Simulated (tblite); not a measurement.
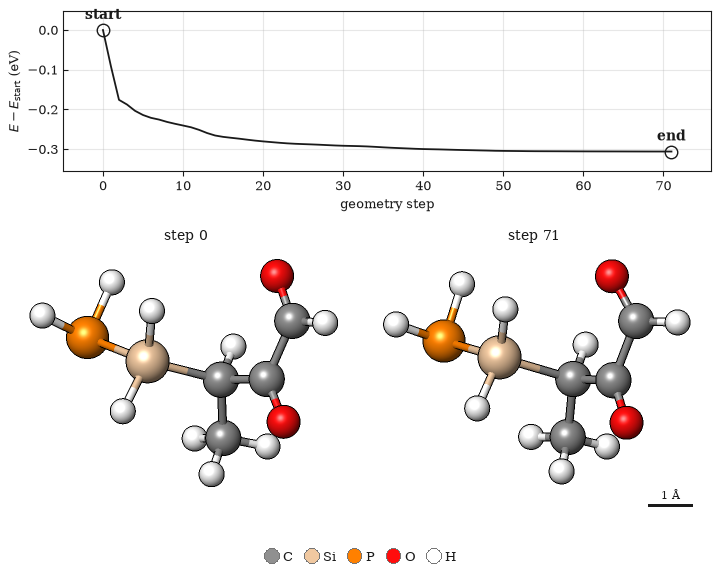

First and last geometry of a relaxation of C4H9O2PSi, with the history of the run. Style: ball-and-stick. Shown at a tilt.

Theory: GFN2-xTB geometry optimisation, gas phase in tblite. 

Question: Read the history and describe the run.

Answer: It converged. Over 71 geometry steps the energy falls by 0.306 eV. The atom that moves furthest after the best rigid fit is an O atom (0.44 Å). By element the largest moves are O 0.44 Å, H 0.32 Å, P 0.24 Å, Si 0.14 Å, C 0.12 Å. Among the contacts that change: C–Si 1.871 → 1.941 Å, C–C 1.510 → 1.471 Å, H–P 1.425 → 1.386 Å, P–Si 2.207 → 2.241 Å. Bond angles that change, for instance: P–Si–H 108.0° → 116.4°, C–Si–P 111.0° → 102.6°, Si–C–C 111.8° → 103.8°. Among other motions, groups turn about C–C by about 25°. Cost: 0.6 s on 1 thread of Arm Neoverse V1 (shared host).
